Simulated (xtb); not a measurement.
# GFN1-xTB run of GaHBr2 (SMILES [Br][GaH][Br])

What is the vertical ionisation energy of GaHBr2 at GFN1-xTB? 

The calculation is run with xtb 6.7.1.

10 further runs of the same task are left out: 10 set aside as unsound or not needed.

## (1) The system as given

GaHBr2 has 4 atoms, charge 0, and is taken as a singlet. As SMILES, `[Br][GaH][Br]`. Geometry: relaxed at PBE0-D4/def2-TZVP.

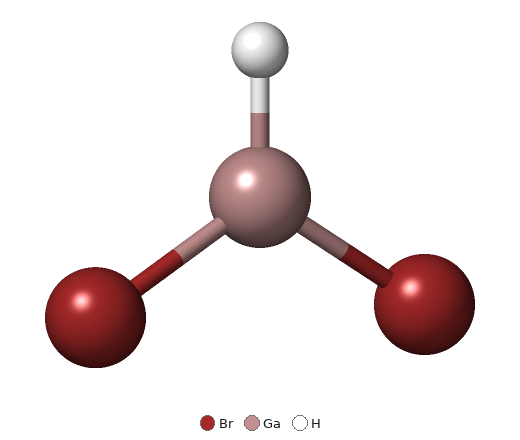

Viewed from a chosen angle; bromine red, gallium pink, hydrogen white.

## (2) Energy and forces at GFN1-xTB

start.xyz reads:

```xyz
4

Br    -2.06670000     0.04740000    -0.60910000
Ga     0.13080000     0.16360000    -0.03560000
Br     1.02150000    -1.71790000     0.87960000
H      0.96990000     1.44650000    -0.25510000
```

Run with:

```bash
$ xtb --gfn 1 --grad --parallel 1 -- start.xyz > out.txt 2> xtb.err
```

The log of the run:

```text
* xtb version 6.7.1
   ID    Z sym.   atoms
    1   35 Br     1, 3
    2   31 Ga     2
    3    1 H      4

           -------------------------------------------------
          |                Calculation Setup                |
           -------------------------------------------------

          program call               : xtb --gfn 1 --grad --parallel 1 -- start.xyz
          coordinate file            : start.xyz
          omp threads                :                     1

           -------------------------------------------------
          |                 G F N 1 - x T B                 |
           -------------------------------------------------

      * Hamiltonian:
        H0-scaling (s, p, d)           1.850000    2.250000    2.000000
        zeta-weighting                 0.000000
      * Dispersion:
        s8                             2.400000
        a1                             0.630000
        a2                             5.000000
        s9                             0.000000
      * Repulsion:
        kExp                           1.500000
        rExp                           1.000000
      * Coulomb:
        alpha                          2.000000
        third order                    atomic
        anisotropic                    false
      * Halogen bond correction:
        rad-scale                      1.300000
        damping                        0.440000

          ...................................................
          :                      SETUP                      :
          :.................................................:
          :  # basis functions                  32          :
          :  # atomic orbitals                  29          :
          :  # shells                           11          :
          :  # electrons                        18          :
          :  # halogen bonds                     0          :
          :  max. iterations                   250          :
          :  Hamiltonian                  GFN1-xTB          :
          :  restarted?                      false          :
          :  GBSA solvation                  false          :
          :  PC potential                    false          :
          :  electronic temp.          300.0000000     K    :
          :  accuracy                    1.0000000          :
          :  -> integral cutoff          0.2500000E+02      :
          :  -> integral neglect         0.1000000E-07      :
          :  -> SCF convergence          0.1000000E-05 Eh   :
          :  -> wf. convergence          0.2000000E-04 e    :
          :  Broyden damping             0.4000000          :
          :  net charge                          0          :
          :  unpaired electrons                  0          :
          ...................................................

 iter      E             dE          RMSdq      gap      omega  full diag
   1     -9.6526102 -0.965261E+01  0.594E+00    4.62       0.0  T
   2     -9.7407304 -0.881202E-01  0.362E+00    5.70       1.0  T
   3     -9.7812077 -0.404773E-01  0.175E+00    5.63       1.0  T
   4     -9.7792103  0.199742E-02  0.646E-01    5.50       1.0  T
   5     -9.7806572 -0.144693E-02  0.396E-01    5.54       1.0  T
   6     -9.7814886 -0.831373E-03  0.327E-02    5.61       1.5  T
   7     -9.7814947 -0.610940E-05  0.764E-04    5.61      65.5  T
   8     -9.7814947 -0.234760E-08  0.324E-04    5.61     154.5  T
   9     -9.7814947 -0.541561E-09  0.222E-05    5.61    2250.9  T
  10     -9.7814947 -0.252065E-11  0.985E-06    5.61    5075.9  T

   *** convergence criteria satisfied after 10 iterations ***

         #    Occupation            Energy/Eh            Energy/eV
      -------------------------------------------------------------
         1        2.0000           -0.7078127             -19.2606
       ...           ...                  ...                  ...
         3        2.0000           -0.5489740             -14.9383
         4        2.0000           -0.4699109             -12.7869
         5        2.0000           -0.4629714             -12.5981
         6        2.0000           -0.4542521             -12.3608
         7        2.0000           -0.4464698             -12.1491
         8        2.0000           -0.4380866             -11.9209
         9        2.0000           -0.4359769             -11.8635 (HOMO)
        10                         -0.2296826              -6.2500 (LUMO)
        11                         -0.1865153              -5.0753
        12                         -0.1123317              -3.0567
        13                         -0.1091546              -2.9702
        14                         -0.1090875              -2.9684
       ...                                ...                  ...
        29                          1.0232559              27.8442
      -------------------------------------------------------------
                  HL-Gap            0.2062943 Eh            5.6136 eV
             Fermi-level           -0.3328298 Eh           -9.0568 eV

 SCC (total)                   0 d,  0 h,  0 min,  0.007 sec
 SCC setup                      ...        0 min,  0.000 sec (  1.229%)
 Dispersion                     ...        0 min,  0.000 sec (  0.409%)
 classical contributions        ...        0 min,  0.000 sec (  0.233%)
 integral evaluation            ...        0 min,  0.002 sec ( 26.016%)
 iterations                     ...        0 min,  0.002 sec ( 31.954%)
 molecular gradient             ...        0 min,  0.003 sec ( 37.837%)
 printout                       ...        0 min,  0.000 sec (  2.152%)

         :::::::::::::::::::::::::::::::::::::::::::::::::::::
         ::                     SUMMARY                     ::
         :::::::::::::::::::::::::::::::::::::::::::::::::::::
         :: total energy              -9.746438913855 Eh    ::
         :: gradient norm              0.042069341427 Eh/a0 ::
         :: HOMO-LUMO gap              5.613553585669 eV    ::
         ::.................................................::
         :: SCC energy                -9.781494722686 Eh    ::
         :: -> electrostatic           0.003708895084 Eh    ::
         :: repulsion energy           0.036366232399 Eh    ::
         :: dispersion energy         -0.001310423567 Eh    ::
         :: halogen bond corr.         0.000000000000 Eh    ::
         :: add. restraining           0.000000000000 Eh    ::
         :: total charge              -0.000000000000 e     ::
         :::::::::::::::::::::::::::::::::::::::::::::::::::::

           -------------------------------------------------
          |                Property Printout                |
           -------------------------------------------------

    * Orbital Energies and Occupations

         #    Occupation            Energy/Eh            Energy/eV
      -------------------------------------------------------------
         1        2.0000           -0.7078127             -19.2606
         2        2.0000           -0.7054624             -19.1966
         3        2.0000           -0.5489740             -14.9383
         4        2.0000           -0.4699109             -12.7869
         5        2.0000           -0.4629714             -12.5981
         6        2.0000           -0.4542521             -12.3608
         7        2.0000           -0.4464698             -12.1491
         8        2.0000           -0.4380866             -11.9209
         9        2.0000           -0.4359769             -11.8635 (HOMO)
        10                         -0.2296826              -6.2500 (LUMO)
        11                         -0.1865153              -5.0753
        12                         -0.1123317              -3.0567
        13                         -0.1091546              -2.9702
        14                         -0.1090875              -2.9684
        15                         -0.0990058              -2.6941
        16                         -0.0954245              -2.5966
        17                         -0.0883421              -2.4039
        18                         -0.0834088              -2.2697
        19                         -0.0737161              -2.0059
        20                         -0.0567904              -1.5453
       ...                                ...                  ...
        29                          1.0232559              27.8442
      -------------------------------------------------------------
                  HL-Gap            0.2062943 Eh            5.6136 eV
             Fermi-level           -0.3328298 Eh           -9.0568 eV

  Mulliken/CM5 charges         n(s)   n(p)   n(d)
     1Br   -0.09272 -0.06590   1.902  5.203 -0.012
     2Ga    0.27723  0.16588   1.178  1.052  0.493
     3Br   -0.09270 -0.06587   1.902  5.203 -0.012
     4H    -0.09182 -0.03410   1.092  0.000  0.000

Wiberg/Mayer (AO) data.
largest (>0.10) Wiberg bond orders for each atom

 ---------------------------------------------------------------------------
     #   Z sym  total        # sym  WBO       # sym  WBO       # sym  WBO
 ---------------------------------------------------------------------------
     1  35 Br   1.445 --     2 Ga   1.317
     2  31 Ga   3.493 --     3 Br   1.317     1 Br   1.317     4 H    0.858
     3  35 Br   1.445 --     2 Ga   1.317
     4   1 H    0.994 --     2 Ga   0.858
 ---------------------------------------------------------------------------

Topologies differ in total number of bonds
Writing topology from bond orders to xtbtopo.mol

 dipole moment from electron density (au)
     X       Y       Z
   0.4813   0.7355  -0.1257  total (Debye):    2.257

           -------------------------------------------------
          | TOTAL ENERGY               -9.746438913855 Eh   |
          | GRADIENT NORM               0.042069341427 Eh/α |
          | HOMO-LUMO GAP               5.613553585669 eV   |
           -------------------------------------------------

------------------------------------------------------------------------
------------------------------------------------------------------------
 total:
 * wall-time:     0 d,  0 h,  0 min,  0.014 sec
 *  cpu-time:     0 d,  0 h,  0 min,  0.014 sec
 * ratio c/w:     1.000 speedup
 SCF:
 * wall-time:     0 d,  0 h,  0 min,  0.007 sec
 *  cpu-time:     0 d,  0 h,  0 min,  0.007 sec
 * ratio c/w:     1.000 speedup
```

Standard error:

```text
normal termination of xtb
```

Wall time 0.038 s (1 thread of Intel Xeon Platinum 8259CL at 2.50GHz (Skylake/Cascade Lake), shared host).

(Part 1 of 2 ends here.)
